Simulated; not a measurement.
# SnO (SMILES [O]=[Sn]): levels of theory compared

Wanted: a comparison of 6 runs (B3LYP/STO-3G, BLYP/STO-3G, CAM-B3LYP/STO-3G, wB97X/STO-3G, MP2/STO-3G, CCSD(T)/STO-3G) of SnO. 

Program for the calculation: unnamed code.

53 further runs of the same task are left out: 19 that didn't finish, 34 set aside as unsound or not needed.

## Step 1: The system as given

The species is SnO (2 atoms), meant as a singlet with charge 0. SMILES: `[O]=[Sn]`. The Sn2–O1 distance was set to 2.727 Å, away from the relaxed value.

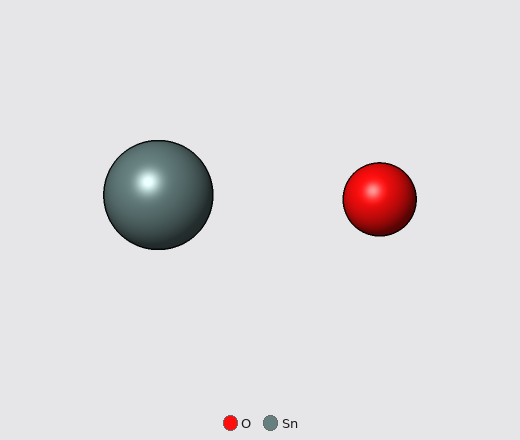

The structure, seen from a chosen angle (oxygen red, tin teal).

## Step 2: A single-point energy at B3LYP/STO-3G (run 1)

run.yaml reads:

```yaml
crystal:
  periodic: [false, false, false]
  atoms:
    - {symbol: O, position_ang: [-0.000000, 0.000000, -0.915940]}
    - {symbol: Sn, position_ang: [0.000000, -0.000000, 1.810660]}
basis:
  gaussian:
    orbitals: STO-3G
hamiltonian:
  xc: {name: B3LYP}
accuracy: high
```

The run is started by

```
$ dft run run.yaml --threads 1 --pin off --max-ram 3480MiB --events-out events.jsonl --progress --plain --runs-dir runs
```

Output:

```text
Warning: RAYON_NUM_THREADS=1 ignored (pool sized by the plan → 1); use --threads N
Functional definition: B3LYP
  name "B3LYP"
  parameter a0 = 0.2
  parameter ax = 0.72
  parameter ac = 0.81
  exchange = (1 - a0 - ax)*slater_x + ax*b88_x + a0*exact_x
  correlation = (1 - ac)*vwn_rpa_c + ac*lyp_c
547 factors; integrals over basis functions are off by at most 2.4e-8 eV
mean field evaluation 1: about -164312.0958 eV, gradient 4.4e1 eV
mean field evaluation 2: about -164161.3587 eV, gradient 4.1e1 eV
mean field evaluation 4: about -164296.1631 eV, gradient 2.9e1 eV
mean field evaluation 8: about -164335.6290 eV, gradient 2.4e-2 eV
mean field evaluation 16: about -164335.5979 eV, gradient 1.1e-8 eV
mean field -164335.59792670 eV, -6039.2218331374 hartree, gradient 1.1e-8 eV, S^2 0.000000; 0 other end points of the search recorded, 0 dependent functions left out
reference -164335.59795094 eV, -6039.2218340280 hartree; 29, 29 occupied and 3, 3 virtual orbitals, 547 factors
Total energy: -164335.59795094 eV, -6039.2218340280 hartree
```

It took 1.2 s on 1 thread of Arm Neoverse V2, shared host; peak memory 0.1 GiB.

## Step 3: A single-point energy at BLYP/STO-3G (run 2)

molecule.yaml reads:

```yaml
crystal:
  periodic: [false, false, false]
  atoms:
    - symbol: O
      position_ang: [-0.000000, 0.000000, -0.915940]
    - symbol: Sn
      position_ang: [0.000000, -0.000000, 1.810660]
basis:
  gaussian: {orbitals: STO-3G}
hamiltonian: {xc: {name: BLYP}}
accuracy: high
```

The run is started by

```
$ dft run molecule.yaml --threads 1 --pin off --max-ram 3480MiB --events-out events.jsonl --progress --plain --runs-dir runs
```

Output, shortened:

```text
Warning: RAYON_NUM_THREADS=1 ignored (pool sized by the plan → 1); use --threads N
Functional definition: BLYP
  name "BLYP"
[...]
547 factors; integrals over basis functions are off by at most 2.4e-8 eV
[...]
mean field -164332.86232875 eV, -6039.1213017668 hartree, gradient 5.3e-9 eV, S^2 0.000000; 7 other end points of the search recorded, 0 dependent functions left out
reference -164332.86236200 eV, -6039.1213029885 hartree; 29, 29 occupied and 3, 3 virtual orbitals, 547 factors
Total energy: -164332.86236200 eV, -6039.1213029885 hartree
```

Run time: 3.6 s. Hardware: 1 thread of Arm Neoverse V2, shared host; peak memory 0.09 GiB.

Runs 3 to 5 aren't shown in full; the table further down has their settings and results.

## Step 4: A single-point energy at CCSD(T)/STO-3G (run 6)

job.yaml reads:

```yaml
crystal:
  periodic: [false, false, false]
  atoms:
    - {symbol: O, position_ang: [-0.000000, 0.000000, -0.915940]}
    - {symbol: Sn, position_ang: [0.000000, -0.000000, 1.810660]}
basis:
  gaussian: {orbitals: STO-3G}
scf: {omitted_lower_state_checks: [cluster_reference, increment]}
total_charge: 0
correlation: {method: ccsd_t, frozen_orbitals: {O: 1, Sn: 18}}
accuracy: high
```

The run is started by

```
$ dft run job.yaml --threads 1 --pin off --max-ram 3480MiB --events-out events.jsonl --progress --plain --runs-dir runs
```

Output:

```text
Warning: RAYON_NUM_THREADS=1 ignored (pool sized by the plan → 1); use --threads N
[... 17 lines left out ...]
19 core orbitals not correlated: weight in the atoms' cores, before any rotation towards them, 1.000 or more for the frozen orbitals, at most 0.000 for the correlated occupied ones
[... 196 lines left out ...]
Total energy: -164272.50497244 eV, -6036.9032098341 hartree
Checks for a lower state left out: cluster_reference, increment
```

It took 1.5 s on 1 thread of Arm Neoverse V2, shared host.

## Step 5: All runs side by side

```tsv
run	level	frozen core orbitals	energy (Eh)	wall time
1	B3LYP/STO-3G	–	-6039.221834	1.2 s
2	BLYP/STO-3G	–	-6039.121303	3.6 s
3	CAM-B3LYP/STO-3G	–	-6039.343612	1.6 s
4	wB97X/STO-3G	–	-6039.320679	6 s
5	MP2/STO-3G	19	-6036.885377	1.5 s
6	CCSD(T)/STO-3G	19	-6036.903210	1.5 s
```

## Step 6: Outcome

| quantity | value |
| --- | --- |
| run 6: total energy | -6036.90321 Eh |
| run 6: correlation energy (19 core orbitals frozen) | -54.9 mEh |
| run 6: (T) correction | -0.52 mEh |
| run 6: T1 diagnostic | 0.020 |

**Reading.** Totals of different functionals can't be ranked against each other. In runs 5, 6 the log says that unrestricted orbitals would lower the reference, so the values rest on an unstable closed-shell determinant (other closed-shell runs at this shape may share the fault). In runs 1, 2, 3, 4, 5, 6 the basis is minimal, so the values are rough. In runs 1, 2, 3, 4, 5, 6 relativity is left out where basis or elements ask for it. All runs together took 15 s, the longest 6 s.
